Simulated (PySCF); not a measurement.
# P₂H₃ (charge −1): NMR shielding calculation

System: P₂H₃, charge −1, SMILES [PH-]P.
Method: GIAO PBE0/def2-TZVPP NMR shielding, non-relativistic, gas phase (PySCF 2.14.0).

The geometry comes from this level: GFN2-xTB. Figures and captions count atoms from 1; the log counts them from 0 in places.

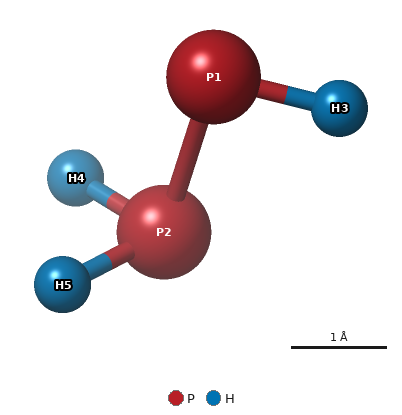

Figure 1. The structure (ball-and-stick view, seen at a tilt; atoms are numbered from 1 in the order of the input).

### Input
```
{"job": {"kind": "nmr", "xc": "PBE0", "basis": "def2-TZVPP", "pop": true}, "charge": -1, "multiplicity": 1}
P      1.149953    -0.329190     0.666500
P     -0.505193     0.194077    -0.491270
H      1.967419    -0.196078    -0.424367
H     -1.161338     1.108674     0.341803
H     -1.442218    -0.774631    -0.109850
```

The first line tells a small driver script what to run in PySCF; the rest is the geometry in Å.

Command:
```bash
OMP_NUM_THREADS=1 python <driver script> task.json out
```

### What the program printed
```
coarse grid: 5112 points
cycle   1  E = -684.2266586797  dE =  1.308e-02  |g| = 3.188e-01  |ddm| = 1.682e+00
cycle   2  E = -684.2285172463  dE = -1.859e-03  |g| = 3.580e-01  |ddm| = 1.247e+00
cycle   3  E = -684.2725942518  dE = -4.408e-02  |g| = 3.690e-02  |ddm| = 5.566e-01
cycle   4  E = -684.2728033550  dE = -2.091e-04  |g| = 1.542e-02  |ddm| = 4.737e-02
cycle   5  E = -684.2728678262  dE = -6.447e-05  |g| = 5.348e-03  |ddm| = 2.239e-02
cycle   6  E = -684.2728762602  dE = -8.434e-06  |g| = 1.176e-03  |ddm| = 6.177e-03
final grid: 39968 points
cycle   7  E = -684.2724402119  dE = -1.441e-05  |g| = 3.867e-03  |ddm| = 2.244e-02
cycle   8  E = -684.2724407756  dE = -5.637e-07  |g| = 2.843e-03  |ddm| = 6.835e-03
cycle   9  E = -684.2724423647  dE = -1.589e-06  |g| = 4.688e-04  |ddm| = 3.814e-03
cycle  10  E = -684.2724424323  dE = -6.754e-08  |g| = 5.518e-05  |ddm| = 5.719e-04
cycle  11  E = -684.2724424329  dE = -5.716e-10  |g| = 3.539e-05  |ddm| = 9.092e-05
cycle  12  E = -684.2724424332  dE = -3.694e-10  |g| = 4.887e-06  |ddm| = 3.785e-05
```

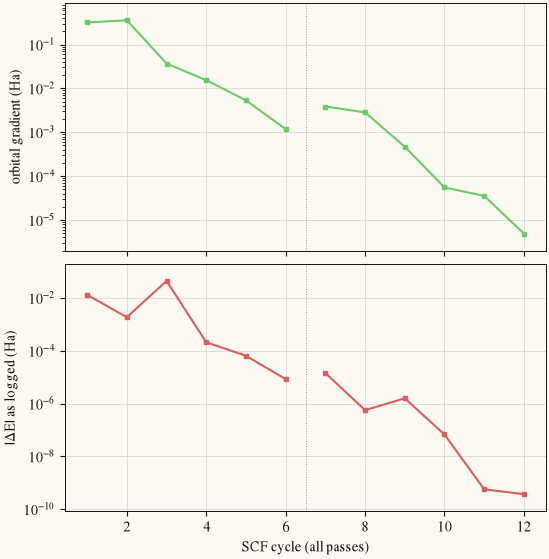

Figure 2. Convergence of the self-consistent field: orbital gradient and size of the energy change against the SCF cycle. The dotted line marks the change from a coarse to the final integration grid. The first 6 cycles use a coarse grid, the final grid takes over at cycle 7, and the field converges after 12 cycles in all.

```
converged SCF energy = -684.2724424332

GIAO shielding tensors (ppm)
atom      isotropic    diamagn.    paramagn.     s11        s22        s33       span
  0 P      679.547     968.186    -288.639    576.327    623.392    838.921    262.594
  1 P      497.745     965.642    -467.896    270.667    590.913    631.656    360.990
  2 H       33.477      33.382       0.095     25.749     32.630     42.053     16.304
  3 H       28.217      30.921      -2.705     20.759     27.569     36.321     15.562
  4 H       28.205      30.913      -2.708     20.727     27.541     36.348     15.621
```

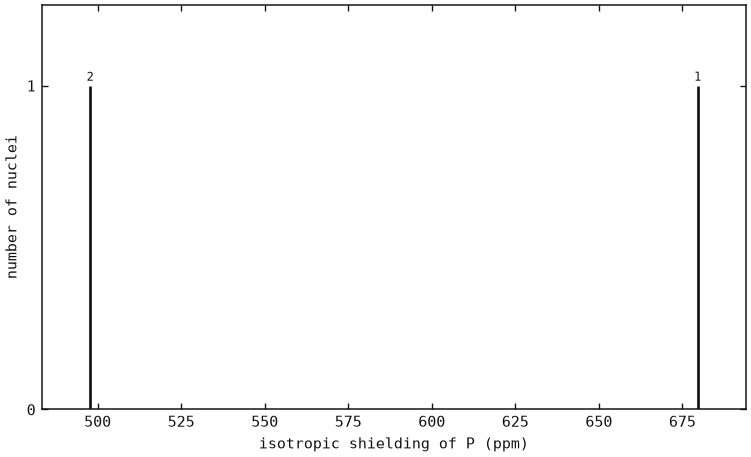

Figure 3. Isotropic shieldings of the phosphorus nuclei in this fixed geometry, labelled by atom number; shielding grows to the right, so chemical shift grows to the left. The least shielded is P2 (497.7 ppm), the most shielded P1 (679.5 ppm).

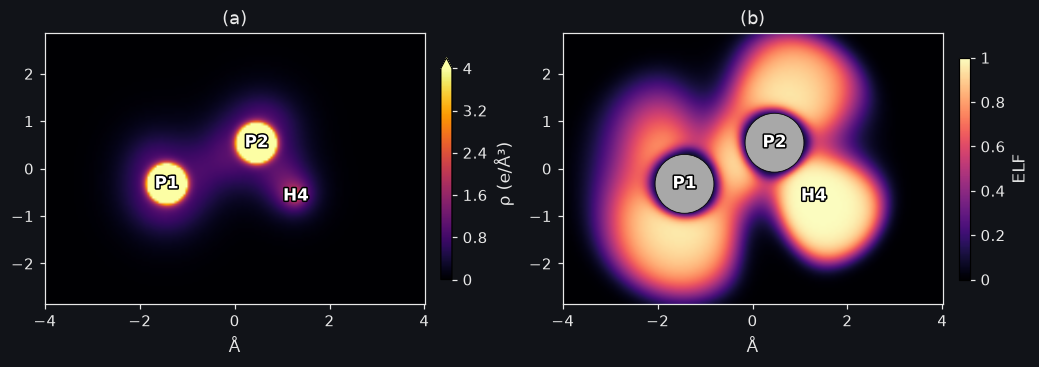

Figure 4. (a) total electron density; (b) ELF on the plane of atoms P1, P2 and H4. Grey discs, where drawn, cover atomic cores.

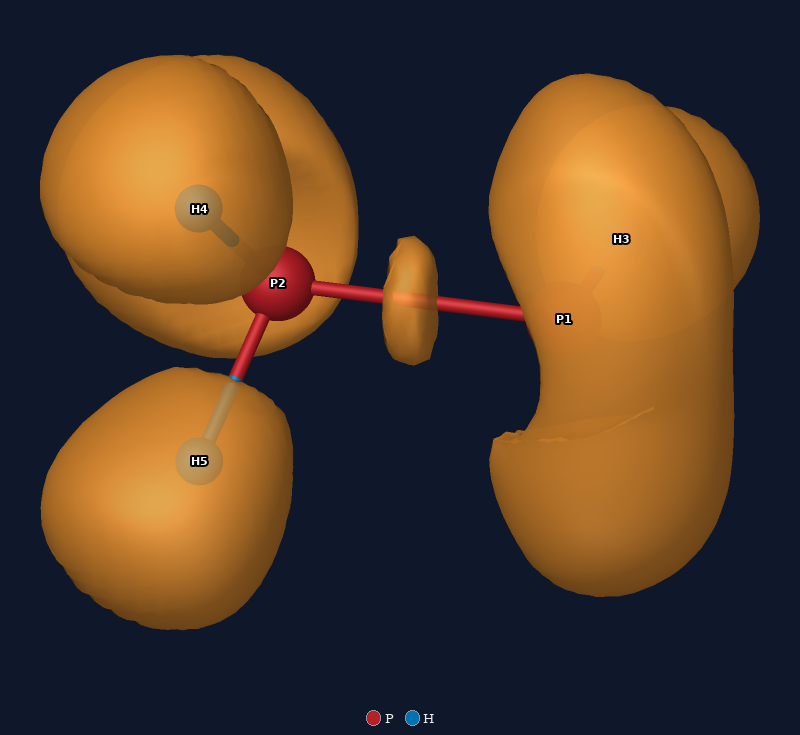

Figure 5. Isosurface of the electron localisation function at 0.85 (orange), seen at a tilt. Core shells and regions of very low density are left out. Along the contacts the grid gives the following. P–H (1.37 Å): the ELF climbs to about 1 towards the hydrogen, as it does in any bond to H.

### Summary

```json
{"quantity": "outcome", "value": "converged"}
{"quantity": "total energy", "value": "−684.272442 hartree"}
{"quantity": "HOMO", "value": "0.49 eV"}
{"quantity": "LUMO", "value": "5.77 eV"}
{"quantity": "isotropic shielding, P", "value": "497.7 to 679.5 ppm"}
{"quantity": "isotropic shielding, H", "value": "28.2 to 33.5 ppm"}
{"quantity": "hardware", "value": "1 CPU thread, shared host"}
{"quantity": "wall time", "value": "5.6 s"}
{"quantity": "peak memory", "value": "0.43 GiB"}
```

### Remarks

Settings chosen away from the usual ones: PBE0/def2-TZVPP. The highest filled orbital lies above zero: either the extra electron isn't bound at this level, or the self-interaction error of the functional lifts the level.

Hardware used: one thread of Arm Neoverse V1. The machine was shared with other jobs.
